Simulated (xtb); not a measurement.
Geometry relaxation, with input and output: GeHCl (part 1 of 2)

The run: geometry relaxation of GeHCl, SMILES [Cl][GeH]. Method and program: GFN2-xTB (xtb 6.7.1).

The geometry was optimised with GFN2-xTB.

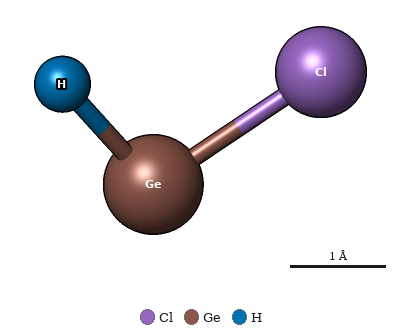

*The starting structure (ball-and-stick view, seen at a tilt). Sticks mark near contacts.*

Input file (input.xyz)
```
3

Cl     1.18293    -0.89223     0.54268
Ge    -0.66240    -0.40816    -0.40371
H     -0.53143     1.23569    -0.15228
```

File detailed.inp
```
$opt
   engine=rf
$end
```

Run on 1 thread of Arm Neoverse V1, 24 GiB of memory available, shared host.

Launch command:
```bash
xtb input.xyz -o lax --gfn 2 --input detailed.inp -c 0 --pop > input.out
```

The program's output
```
* xtb version 6.7.1
   ID    Z sym.   atoms
    1   17 Cl     1
    2   32 Ge     2
    3    1 H      3

           -------------------------------------------------
          |                Calculation Setup                |
           -------------------------------------------------

          program call               : xtb input.xyz -o lax --gfn 2 --input detailed.inp -c 0 --pop
          coordinate file            : input.xyz
          omp threads                :                     1

           -------------------------------------------------
          |                 G F N 2 - x T B                 |
           -------------------------------------------------

      * Hamiltonian:
        H0-scaling (s, p, d)           1.850000    2.230000    2.230000
        zeta-weighting                 0.500000
      * Dispersion:
        s8                             2.700000
        a1                             0.520000
        a2                             5.000000
        s9                             5.000000
      * Repulsion:
        kExp                           1.500000    1.000000
        rExp                           1.000000
      * Coulomb:
        alpha                          2.000000
        third order                    shell-resolved
        anisotropic                    true
        a3                             3.000000
        a5                             4.000000
        cn-shift                       1.200000
        cn-exp                         4.000000
        max-rad                        5.000000

          ...................................................
          :                      SETUP                      :
          :.................................................:
          :  # basis functions                  21          :
          :  # atomic orbitals                  19          :
          :  # shells                            7          :
          :  # electrons                        12          :
          :  max. iterations                   250          :
          :  Hamiltonian                  GFN2-xTB          :
          :  restarted?                      false          :
          :  GBSA solvation                  false          :
          :  PC potential                    false          :
          :  electronic temp.          300.0000000     K    :
          :  accuracy                    1.0000000          :
          :  -> integral cutoff          0.2500000E+02      :
          :  -> integral neglect         0.1000000E-07      :
          :  -> SCF convergence          0.1000000E-05 Eh   :
          :  -> wf. convergence          0.1000000E-03 e    :
          :  Broyden damping             0.4000000          :
          :  net charge                          0          :
          :  unpaired electrons                  0          :
          ...................................................

 iter      E             dE          RMSdq      gap      omega  full diag
   1     -6.9979531 -0.699795E+01  0.224E+01    2.36       0.0  T
   2     -7.0308875 -0.329343E-01  0.110E+01    3.40       1.0  T
   3     -7.0397796 -0.889212E-02  0.906E+00    2.73       1.0  T
   4     -7.0476821 -0.790246E-02  0.933E-01    2.99       1.0  T
   5     -7.0477943 -0.112247E-03  0.374E-01    3.03       1.0  T
   6     -7.0478155 -0.212418E-04  0.237E-01    3.04       1.0  T
   7     -7.0478327 -0.171131E-04  0.898E-02    3.04       1.0  T
   8     -7.0478326  0.273718E-07  0.910E-02    3.05       1.0  T
   9     -7.0478361 -0.344357E-05  0.720E-03    3.05       8.0  T
  10     -7.0478361 -0.247311E-07  0.550E-03    3.05      10.5  T
  11     -7.0478361 -0.317219E-07  0.232E-03    3.05      24.9  T
  12     -7.0478361 -0.496137E-08  0.101E-04    3.05     568.9  T
  13     -7.0478361 -0.136868E-11  0.417E-05    3.05    1385.3  T

   *** convergence criteria satisfied after 13 iterations ***

         #    Occupation            Energy/Eh            Energy/eV
      -------------------------------------------------------------
         1        2.0000           -1.0499683             -28.5711
         2        2.0000           -0.6416501             -17.4602
         3        2.0000           -0.4518319             -12.2950
         4        2.0000           -0.4427887             -12.0489
         5        2.0000           -0.4410781             -12.0023
         6        2.0000           -0.3923906             -10.6775 (HOMO)
         7                         -0.2804377              -7.6311 (LUMO)
         8                         -0.1807572              -4.9187
         9                         -0.1440196              -3.9190
        10                         -0.0505147              -1.3746
        11                          0.0122522               0.3334
       ...                                ...                  ...
        19                          0.8953715              24.3643
      -------------------------------------------------------------
                  HL-Gap            0.1119529 Eh            3.0464 eV
             Fermi-level           -0.3364141 Eh           -9.1543 eV

 SCC (total)                   0 d,  0 h,  0 min,  0.002 sec
 SCC setup                      ...        0 min,  0.000 sec (  2.136%)
 Dispersion                     ...        0 min,  0.000 sec (  0.706%)
 classical contributions        ...        0 min,  0.000 sec (  0.210%)
 integral evaluation            ...        0 min,  0.000 sec ( 14.483%)
 iterations                     ...        0 min,  0.001 sec ( 63.079%)
 molecular gradient             ...        0 min,  0.000 sec ( 16.746%)
 printout                       ...        0 min,  0.000 sec (  2.163%)

         :::::::::::::::::::::::::::::::::::::::::::::::::::::
         ::                     SUMMARY                     ::
         :::::::::::::::::::::::::::::::::::::::::::::::::::::
         :: total energy              -7.043894949034 Eh    ::
         :: gradient norm              0.000188751284 Eh/a0 ::
         :: HOMO-LUMO gap              3.046393731531 eV    ::
         ::.................................................::
         :: SCC energy                -7.047836124025 Eh    ::
         :: -> isotropic ES           -0.011247595452 Eh    ::
         :: -> anisotropic ES          0.002099726962 Eh    ::
         :: -> anisotropic XC         -0.000526112002 Eh    ::
         :: -> dispersion             -0.001542666433 Eh    ::
         :: repulsion energy           0.003941174990 Eh    ::
         :: add. restraining           0.000000000000 Eh    ::
         :: total charge               0.000000000000 e     ::
         :::::::::::::::::::::::::::::::::::::::::::::::::::::

      -----------------------------------------------------------
     |                   =====================                   |
     |                        A N C O P T                        |
     |                   =====================                   |
     |               Approximate Normal Coordinate               |
     |                Rational Function Optimizer                |
      -----------------------------------------------------------

          ...................................................
          :                      SETUP                      :
          :.................................................:
          :   optimization level               lax          :
          :   max. optcycles                   200          :
          :   ANC micro-cycles                  20          :
          :   degrees of freedom                 3          :
          :.................................................:
          :   RF solver                   davidson          :
          :   write xtbopt.log                true          :
          :   linear?                        false          :
          :   energy convergence         0.2000000E-04 Eh   :
          :   grad. convergence          0.2500000E-02 Eh/α :
          :   maximum RF displ.          1.0000000          :
          :   Hlow (freq-cutoff)         0.1000000E-01      :
          :   Hmax (freq-cutoff)         5.0000000          :
          :   S6 in model hess.         20.0000000          :
          ...................................................

generating ANC from exact Hessian ...
Using Lindh-Hessian (1995)
 Shifting diagonal of input Hessian by    6.9426409344525673E-003
 Lowest  eigenvalues of input Hessian
    0.000000    0.000000    0.000000    0.000000    0.000000    0.000000
    0.010000    0.202725    0.230048
 Highest eigenvalues
    0.000000    0.000000    0.000000    0.010000    0.202725    0.230048

........................................................................
.............................. CYCLE    1 ..............................
........................................................................

 iter      E             dE          RMSdq      gap      omega  full diag
   1     -7.0478361 -0.704784E+01  0.145E-06    3.05       0.0  T
   2     -7.0478361  0.710543E-14  0.735E-07    3.05   78568.2  T
   3     -7.0478361 -0.177636E-14  0.384E-07    3.05  100000.0  T
     SCC iter.                  ...        0 min,  0.000 sec
     gradient                   ...        0 min,  0.000 sec
 * total energy  :    -7.0438949 Eh     change       -0.6927792E-13 Eh
   gradient norm :     0.0001888 Eh/α   predicted     0.0000000E+00 (-100.00%)
   displ. norm   :     0.0151639 α      lambda       -0.1133368E-05
   maximum displ.:     0.0151226 α      in ANC's #1, #2, #3, ...

   *** GEOMETRY OPTIMIZATION CONVERGED AFTER 1 ITERATIONS ***

------------------------------------------------------------------------
 total energy gain   :        -0.0000000 Eh       -0.0000 kcal/mol
 total RMSD          :         0.0000000 a0        0.0000 Å
 total power (kW/mol):        -0.0000000 (step)   -0.0000 (real)
------------------------------------------------------------------------

 ANCopt (total)                0 d,  0 h,  0 min,  0.001 sec
 optimizer setup                ...        0 min,  0.000 sec (  4.593%)
 model hessian                  ...        0 min,  0.000 sec (  2.032%)
 ANC generation                 ...        0 min,  0.000 sec (  2.145%)
 coordinate transformation      ...        0 min,  0.000 sec (  0.496%)
 single point calculation       ...        0 min,  0.001 sec ( 77.129%)
 optimization log               ...        0 min,  0.000 sec (  4.098%)
 hessian update                 ...        0 min,  0.000 sec (  0.058%)
 rational function              ...        0 min,  0.000 sec (  5.781%)
```

Timing: the xtb run behind this (3 atoms in its input) took 0.03 s of wall time on one thread of Arm Neoverse V1. The machine was shared with other jobs, which can slow a run.
